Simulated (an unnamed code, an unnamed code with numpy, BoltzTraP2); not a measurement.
# KSrH3 (invented, perovskite type): band edges, effective masses and transport, part 3 of 3

Aim: where do the bands of KSrH3 (invented, perovskite type) have their extrema, how heavy are electrons and holes, and what Seebeck coefficient follows?

unnamed code; DFT PBE, scalar-relativistic, plane waves, PAW.

So far, gap on the ground-state mesh (eV): step 2 (a first look on a coarse mesh) 2.82; step 3 (relaxing the structure) 2.73; step 5 (tight relaxation) 2.73; step 7 (effective masses) 2.73.

### Step 8. Boltzmann transport at constant relaxation time

The bands are interpolated by star functions and summed on a fine mesh. With rigid bands and one relaxation time τ, the Seebeck coefficient is free of τ and the conductivities scale with it.

This step: DFT PBE, scalar-relativistic, plane waves, PAW (unnamed code with numpy post-processing).

This step gave:

| Property | Result |
| --- | --- |
| hole density-of-states mass at 300 K | 8.39 m_e, all valleys |
| electron density-of-states mass at 300 K | 1.21 m_e, all valleys; rough where light |
| gap used | 2.733 eV |

Rigid bands, constant relaxation time; rows that the mesh does not resolve are left out; x, y and z agree. Transport, by row, the first 40 of 48 rows:

| T (K) | doping (cm^-3, + holes) | mu - E_VBM (eV) | S x (uV/K) | sigma/tau x (1/(Ω m s)) | kappa_e/tau x (W/(m K s)) | S² sigma/tau x (W/(m K² s)) | R_H, B along z (cm³/C) | Lorenz number (1e-8 V²/K²) | conductivity mass (m_e) | minority/majority carriers | mean S with tau ~ 1/DOS (uV/K) |
| --- | --- | --- | --- | --- | --- | --- | --- | --- | --- | --- | --- |
| 300 | -1.00e21 | 3.013 | -37.8 | 4.44e19 | 3.16e14 | 6.35e10 | -0.00594 | 2.38 | 0.635 | 1.40e-51 | -20 |
| 300 | -3.00e20 | 2.86 | -78.6 | 1.44e19 | 9.59e13 | 8.89e10 | -0.0199 | 2.22 | 0.587 | 1.80e-48 | -49.9 |
| 300 | -1.00e20 | 2.787 | -141.4 | 4.95e18 | 3.02e13 | 9.90e10 | -0.0597 | 2.03 | 0.569 | 9.40e-47 | -104 |
| 300 | -3.00e19 | 2.738 | -231 | 1.50e18 | 8.59e12 | 8.01e10 | -0.199 | 1.91 | 0.563 | 2.10e-45 | -187.8 |
| 300 | -1.00e19 | 2.704 | -321.3 | 5.02e17 | 2.80e12 | 5.18e10 | -0.597 | 1.86 | 0.562 | 2.30e-44 | -275.8 |
| 300 | -3.00e18 | 2.671 | -423.4 | 1.51e17 | 8.35e11 | 2.70e10 | -1.99 | 1.85 | 0.561 | 2.70e-43 | -377 |
| 300 | -1.00e18 | 2.642 | -517.6 | 5.02e16 | 2.78e11 | 1.35e10 | -5.97 | 1.84 | 0.561 | 2.50e-42 | -470.9 |
| 300 | -1.00e17 | 2.582 | -715.8 | 5.03e15 | 2.77e10 | 2.58e9 | -59.7 | 1.84 | 0.561 | 2.50e-40 | -669 |
| 300 | 1.00e17 | 0.2253 | 972.1 | 9.12e14 | 4.98e9 | 8.62e8 | 69 | 1.82 | 3.09 | 2.50e-40 | 918.6 |
| 300 | 1.00e18 | 0.1658 | 773.7 | 9.12e15 | 4.98e10 | 5.46e9 | 6.9 | 1.82 | 3.09 | 2.50e-42 | 720.2 |
| 300 | 3.00e18 | 0.1373 | 679.1 | 2.74e16 | 1.49e11 | 1.26e10 | 2.3 | 1.82 | 3.09 | 2.80e-43 | 625.6 |
| 300 | 1.00e19 | 0.1061 | 575.4 | 9.13e16 | 4.98e11 | 3.02e10 | 0.69 | 1.82 | 3.09 | 2.50e-44 | 522 |
| 300 | 3.00e19 | 0.0774 | 481 | 2.74e17 | 1.49e12 | 6.34e10 | 0.23 | 1.82 | 3.09 | 2.80e-45 | 427.9 |
| 300 | 1.00e20 | 0.0452 | 378.1 | 9.14e17 | 4.99e12 | 1.31e11 | 0.0687 | 1.82 | 3.08 | 2.40e-46 | 325.8 |
| 300 | 3.00e20 | 0.0139 | 286 | 2.75e18 | 1.51e13 | 2.25e11 | 0.0227 | 1.82 | 3.07 | 2.40e-47 | 236.1 |
| 300 | 1.00e21 | -0.0268 | 190.1 | 9.22e18 | 5.04e13 | 3.33e11 | 0.00667 | 1.82 | 3.06 | 1.50e-48 | 149.5 |
| 600 | -1.00e21 | 3.005 | -73.6 | 4.37e19 | 5.82e14 | 2.37e11 | -0.00594 | 2.22 | 0.644 | 1.00e-25 | -41.6 |
| 600 | -3.00e20 | 2.842 | -139.5 | 1.41e19 | 1.71e14 | 2.74e11 | -0.0199 | 2.03 | 0.601 | 7.80e-24 | -98.4 |
| 600 | -1.00e20 | 2.752 | -219.6 | 4.80e18 | 5.50e13 | 2.31e11 | -0.0597 | 1.91 | 0.587 | 1.30e-22 | -173.3 |
| 600 | -3.00e19 | 2.677 | -317.7 | 1.45e18 | 1.62e13 | 1.46e11 | -0.199 | 1.86 | 0.582 | 1.90e-21 | -269 |
| 600 | -1.00e19 | 2.617 | -410.7 | 4.85e17 | 5.35e12 | 8.18e10 | -0.597 | 1.84 | 0.581 | 1.80e-20 | -361.2 |
| 600 | -3.00e18 | 2.553 | -513.8 | 1.46e17 | 1.60e12 | 3.85e10 | -1.99 | 1.83 | 0.58 | 2.10e-19 | -464.1 |
| 600 | -1.00e18 | 2.496 | -608.3 | 4.86e16 | 5.34e11 | 1.80e10 | -5.97 | 1.83 | 0.58 | 1.90e-18 | -558.5 |
| 600 | -1.00e17 | 2.377 | -806.7 | 4.86e15 | 5.34e10 | 3.16e9 | -59.7 | 1.83 | 0.58 | 1.90e-16 | -756.8 |
| 600 | 1.00e17 | 0.5054 | 1041 | 8.73e14 | 6.70e9 | 9.47e8 | 65.9 | 1.28 | 3.23 | 1.90e-16 | 1012 |
| 600 | 1.00e18 | 0.3863 | 842.9 | 8.73e15 | 6.70e10 | 6.20e9 | 6.59 | 1.28 | 3.23 | 1.90e-18 | 813.2 |
| 600 | 3.00e18 | 0.3295 | 748.2 | 2.62e16 | 2.01e11 | 1.47e10 | 2.2 | 1.28 | 3.23 | 2.10e-19 | 718.5 |
| 600 | 1.00e19 | 0.2672 | 644.5 | 8.73e16 | 6.70e11 | 3.63e10 | 0.659 | 1.28 | 3.23 | 1.90e-20 | 614.8 |
| 600 | 3.00e19 | 0.2102 | 549.8 | 2.62e17 | 2.01e12 | 7.92e10 | 0.22 | 1.28 | 3.23 | 2.10e-21 | 520.3 |
| 600 | 1.00e20 | 0.1472 | 446.2 | 8.72e17 | 6.70e12 | 1.74e11 | 0.0659 | 1.28 | 3.23 | 1.90e-22 | 417.1 |
| 600 | 3.00e20 | 0.0884 | 351.7 | 2.61e18 | 2.01e13 | 3.23e11 | 0.0219 | 1.28 | 3.24 | 2.00e-23 | 323.9 |
| 600 | 1.00e21 | 0.0191 | 248.6 | 8.64e18 | 6.69e13 | 5.34e11 | 0.00654 | 1.29 | 3.26 | 1.60e-24 | 224.8 |
| 900 | -1.00e21 | 2.989 | -104.5 | 4.26e19 | 7.80e14 | 4.65e11 | -0.00596 | 2.04 | 0.662 | 5.80e-17 | -62.9 |
| 900 | -3.00e20 | 2.812 | -183.9 | 1.36e19 | 2.34e14 | 4.60e11 | -0.0199 | 1.91 | 0.621 | 1.90e-15 | -136.1 |
| 900 | -1.00e20 | 2.7 | -269.9 | 4.63e18 | 7.67e13 | 3.37e11 | -0.0598 | 1.84 | 0.609 | 2.40e-14 | -219.2 |
| 900 | -3.00e19 | 2.596 | -370.5 | 1.40e18 | 2.28e13 | 1.92e11 | -0.199 | 1.81 | 0.604 | 3.00e-13 | -318.5 |
| 900 | -1.00e19 | 2.508 | -464.2 | 4.67e17 | 7.59e12 | 1.01e11 | -0.598 | 1.8 | 0.603 | 2.80e-12 | -411.9 |
| 900 | -3.00e18 | 2.414 | -567.6 | 1.40e17 | 2.27e12 | 4.52e10 | -1.99 | 1.8 | 0.603 | 3.20e-11 | -515.1 |
| 900 | -1.00e18 | 2.329 | -662.2 | 4.68e16 | 7.58e11 | 2.05e10 | -5.98 | 1.8 | 0.602 | 2.90e-10 | -609.7 |
| 900 | -1.00e17 | 2.15 | -860.6 | 4.68e15 | 7.58e10 | 3.46e9 | -59.8 | 1.8 | 0.602 | 2.90e-8 | -808 |

Mean of the diagonal. The Seebeck coefficient by p-type doping:

| p-type doping (cm^-3) | 300 K (μV/K) | 600 K (μV/K) | 900 K (μV/K) |
| --- | --- | --- | --- |
| 1.0e17 | 972 | 1041 | 1068 |
| 1.0e18 | 774 | 843 | 870 |
| 3.0e18 | 679 | 748 | 775 |
| 1.0e19 | 575 | 644 | 671 |
| 3.0e19 | 481 | 550 | 577 |
| 1.0e20 | 378 | 446 | 473 |
| 3.0e20 | 286 | 352 | 378 |
| 1.0e21 | 190 | 249 | 274 |

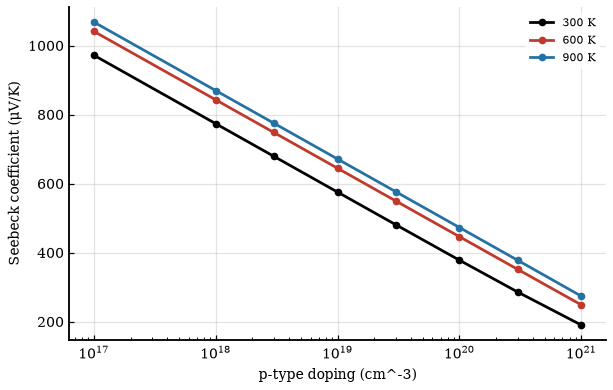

Seebeck coefficient against p-type doping.

The density of states has structure finer than the step of the table below, so its rows give means over 0.5 eV, whole bins alone (the curve runs from -1.5 to 4.22 eV). Peaks (eV: height): -1.18: 1.92, -0.48: 10.1, 3.52: 2.37.

Table of density of states by energy, zero at the valence-band maximum; means over each step:

| energy (eV) | density of states (states/eV/cell) |
| --- | --- |
| -1.0 | 1.08 |
| -0.5 | 5.50 |
| 0.0 | 2.88 |
| 0.5 | 0 |
| 1.0 | 0 |
| 1.5 | 0 |
| 2.0 | 0 |
| 2.5 | 0.00390 |
| 3.0 | 0.598 |
| 3.5 | 1.51 |

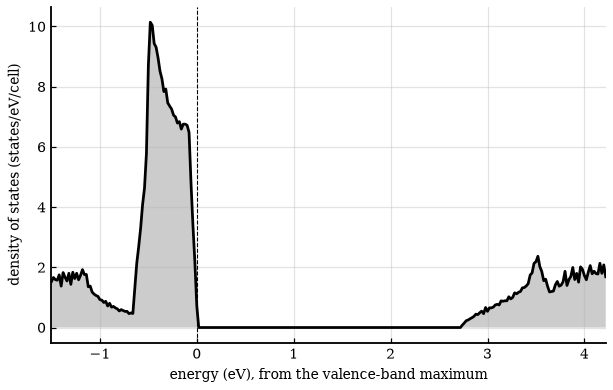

Density of states, plotted against energy.

Settings: bands on 10×10×10 points, 416 star functions (5 a point), sums on 70×70×70; no shift of the gap.

The thermal density-of-states mass of electrons, 1.2 mₑ, agrees with 1.2 mₑ from the curvature and the valley count.

### Step 9. The same bands in BoltzTraP2

A public code on the same bands checks the own sums.

This step: DFT PBE, scalar-relativistic, plane waves, PAW; rigid bands, constant relaxation time (BoltzTraP2 26.3.1).

On the command line:

```bash
$ btp2 -vv -n 4 interpolate -m 5 -e -0.12 -E 0.12 boltztrap.boltztrap
$ btp2 -vv -n 4 integrate interpolation.bt2 300:1000:300
```

Numbers of over 12 decimals in the logs are rounded to 6 here.

Log:

```text
[... loader messages cut ...]
INFO    │ successfully loaded a VASP calculation
INFO    │ Fermi energy: 0.106900
INFO    │ Number of independent second-order linear response tensors: 1
INFO    │ Nvalence (before BANDANA) = 22.0
INFO    │ BANDANA output
INFO    │ 8 -0.036972 0.056686 True
INFO    │ 9 0.032721 0.056686 True
INFO    │ 10 0.032721 0.056686 True
INFO    │ 11 0.157113 0.292391 True
INFO    │ 12 0.191644 0.292391 True
INFO    │ 13 0.191644 0.292391 True
INFO    │ Nvalence (after BANDANA chops off low and high lying bands) = 6.0
INFO    │ there are 56 irreducible k points in the input
INFO    │ 280 irreducible k points have been requested
INFO    │ 48 unique rotations
INFO    │ 13440 total k points in the sphere
INFO    │ 393 irreducible k points have been generated
INFO    │ the interpolation took 0.0236 s
INFO    │ about to save the results to <dir>
INFO    │ saving the results took 0.0188 s
INFO    │ successfully loaded a BT2 calculation
INFO    │ Fermi energy: 0.106900
INFO    │ sucessfully loaded interpolation.bt2
INFO    │ rebuilding the bands took 0.0869 s
INFO    │ computing the DOS took 0.0402 s
INFO    │ smoothing the DOS took 0.000445 s
INFO    │ Temperatures: [300. 600. 900.]
INFO    │ Fermi level from DFT: 0.106900
INFO    │ Refined Fermi level: 0.107065
INFO    │ Intrinsic chemical potential for each T: [0.10706514 0.10706514 0.10706514]
INFO    │ Chemical potentials: [-1.06321096e-02 -1.01575239e-02 -9.68293817e-03 -9.20835247e-03
INFO    │  ...
INFO    │ computing the FD moments took 0.107 s
INFO    │ trace output file: interpolation.trace
INFO    │ conductivity/seebeck output file: interpolation.condtens
INFO    │ Hall coefficient output file: interpolation.halltens
INFO    │ JSON output file: interpolation.btj
```

Elapsed: 2.6 s, on 4 threads of AMD EPYC 9R45, shared host; peak memory 0.46 GiB.

Resolved: 1.6 or more steps of the interpolation mesh to the thermal or Fermi wavevector, and some 400 points in the thermal shell; interpolated between the rows of .condtens and .halltens to the stated doping; x, y and z agree. Transport, by row:

| T (K) | doping (cm^-3, + holes) | mu - E_VBM (eV) | S x (uV/K) | sigma/tau x (1/(Ω m s)) | kappa_e/tau x (W/(m K s)) | R_H xyz, B along z (cm³/C) | resolved by the mesh |
| --- | --- | --- | --- | --- | --- | --- | --- |
| 300 | -1.00e21 | 3.013 | -35.2 | 4.40e19 | 3.23e14 | -0.00604 | no |
| 300 | -3.00e20 | 2.86 | -75.5 | 1.44e19 | 9.44e13 | -0.0199 | no |
| 300 | -1.00e20 | 2.786 | -138 | 4.89e18 | 3.10e13 | -0.0605 | no |
| 300 | -3.00e19 | 2.737 | -226.8 | 1.55e18 | 8.50e12 | -0.193 | no |
| 300 | -1.00e19 | 2.704 | -318.7 | 5.20e17 | 2.74e12 | -0.575 | no |
| 300 | -1.00e18 | 2.642 | -515.5 | 5.21e16 | 2.71e11 | -5.74 | no |
| 300 | 1.00e18 | 0.1663 | 773.4 | 9.02e15 | 5.00e10 | 6.79 | yes |
| 300 | 1.00e19 | 0.1066 | 575.2 | 9.03e16 | 5.03e11 | 0.678 | yes |
| 300 | 3.00e19 | 0.0779 | 480.9 | 2.71e17 | 1.51e12 | 0.226 | yes |
| 300 | 1.00e20 | 0.0457 | 378.2 | 9.05e17 | 5.04e12 | 0.0675 | yes |
| 300 | 3.00e20 | 0.0143 | 286.3 | 2.73e18 | 1.51e13 | 0.0223 | yes |
| 300 | 1.00e21 | -0.0267 | 190.9 | 9.18e18 | 5.04e13 | 0.00661 | yes |
| 600 | -1.00e21 | 3.005 | -73.3 | 4.38e19 | 5.82e14 | -0.00595 | yes |
| 600 | -3.00e20 | 2.842 | -139.7 | 1.40e19 | 1.72e14 | -0.02 | no |
| 600 | -1.00e20 | 2.752 | -218.5 | 4.78e18 | 5.55e13 | -0.06 | yes |
| 600 | -3.00e19 | 2.677 | -315.9 | 1.45e18 | 1.64e13 | -0.199 | yes |
| 600 | -1.00e19 | 2.616 | -408.7 | 4.87e17 | 5.41e12 | -0.595 | yes |
| 600 | -1.00e18 | 2.496 | -606.3 | 4.88e16 | 5.39e11 | -5.95 | yes |
| 600 | 1.00e18 | 0.3866 | 842.9 | 8.71e15 | 6.67e10 | 6.55 | yes |
| 600 | 1.00e19 | 0.2674 | 644.6 | 8.71e16 | 6.68e11 | 0.655 | yes |
| 600 | 3.00e19 | 0.2104 | 549.9 | 2.61e17 | 2.01e12 | 0.218 | yes |
| 600 | 1.00e20 | 0.1475 | 446.3 | 8.71e17 | 6.68e12 | 0.0654 | yes |
| 600 | 3.00e20 | 0.0886 | 351.8 | 2.61e18 | 2.00e13 | 0.0218 | yes |
| 600 | 1.00e21 | 0.0192 | 248.6 | 8.63e18 | 6.67e13 | 0.00651 | yes |
| 900 | -1.00e21 | 2.989 | -104.4 | 4.26e19 | 7.80e14 | -0.00597 | yes |
| 900 | -3.00e20 | 2.812 | -184 | 1.36e19 | 2.34e14 | -0.02 | yes |
| 900 | -1.00e20 | 2.699 | -269.6 | 4.62e18 | 7.71e13 | -0.06 | yes |
| 900 | -3.00e19 | 2.596 | -369.8 | 1.40e18 | 2.30e13 | -0.2 | yes |
| 900 | -1.00e19 | 2.508 | -463.5 | 4.67e17 | 7.64e12 | -0.599 | yes |
| 900 | -1.00e18 | 2.328 | -661.4 | 4.68e16 | 7.62e11 | -5.99 | yes |
| 900 | 1.00e18 | 0.6249 | 869.6 | 7.86e15 | 6.82e10 | 6.96 | yes |
| 900 | 1.00e19 | 0.4462 | 671.3 | 7.86e16 | 6.85e11 | 0.696 | yes |
| 900 | 3.00e19 | 0.3608 | 576.6 | 2.36e17 | 2.06e12 | 0.232 | yes |
| 900 | 1.00e20 | 0.2668 | 472.8 | 7.84e17 | 6.85e12 | 0.0696 | yes |
| 900 | 3.00e20 | 0.1798 | 378 | 2.34e18 | 2.05e13 | 0.0232 | yes |
| 900 | 1.00e21 | 0.0802 | 273.7 | 7.72e18 | 6.84e13 | 0.00701 | yes |

Where its mesh resolves the carriers it lies within 2 µV/K of the own sums, in the mean over directions.

### Step 10. Outcome

```
gap                                                      : 2.733 eV, indirect
valence-band maximum                                     : R
conduction-band minimum                                  : M
electron masses (mₑ)                                     : 0.448, 0.448, 0.938
electron valleys                                         : 3
hole masses along [100], from the top branch down (mₑ)   : 8.22, 8.22, 0.451
hole masses along [111], from the top branch down (mₑ)   : 3.04, 3.04, 0.554
Seebeck coefficient at 300 K, n-type 1e19 cm⁻³ (x, y, z) : -321, -321, -321 µV/K
Seebeck coefficient at 300 K, p-type 1e19 cm⁻³ (x, y, z) : 575, 575, 575 µV/K
```

In words: KSrH3 (invented, perovskite type) has an indirect gap of 2.73 eV at this level, from R to M, with conductivity masses of 0.54 mₑ (from the curvature) for electrons and 3.1 mₑ (thermal average) for holes. The conduction valley is anisotropic: its heaviest mass is 2.1 times its lightest. The valence top is 3-fold degenerate, so holes have several branches whose masses depend on direction. Spin–orbit coupling, left out here, would split a branch off, which lowers the hole density of states and the p-type Seebeck coefficient. At 1e20 cm⁻³ and 300 K the power factor over τ is larger for holes, by a factor of 1.3; equal relaxation times are assumed, which favours heavy bands. BoltzTraP2 and the finer own interpolation differ by 0 µV/K in the median over 29 shared points, 2 at most. Between 1e17 and 1e18 cm⁻³ the Seebeck coefficient of holes falls by 198 µV/K, the (k/e) ln 10 = 198 µV/K a decade of a non-degenerate gas. Semilocal functionals usually give gaps that are too small, and light masses that are too light along with them. Spin–orbit coupling is left out, which can shift and split bands of the heavier elements. The structure was built on a prototype and is not known to exist; its stability against other structures was not tested. A zone-centre mode is imaginary: this structure is unstable and would distort.

[Launcher and loader lines and one remark on files are left out of these logs.]

[Logs are printed without paths, hosts, clocks, repeated set-up lines and the standing remarks that a program may print on its own settings, such as how far it seeks lower states.]

[Hosts, paths, dates, database ids (printed as entryN), source tags and the programs' standing remarks are cut or masked in the printed files.]
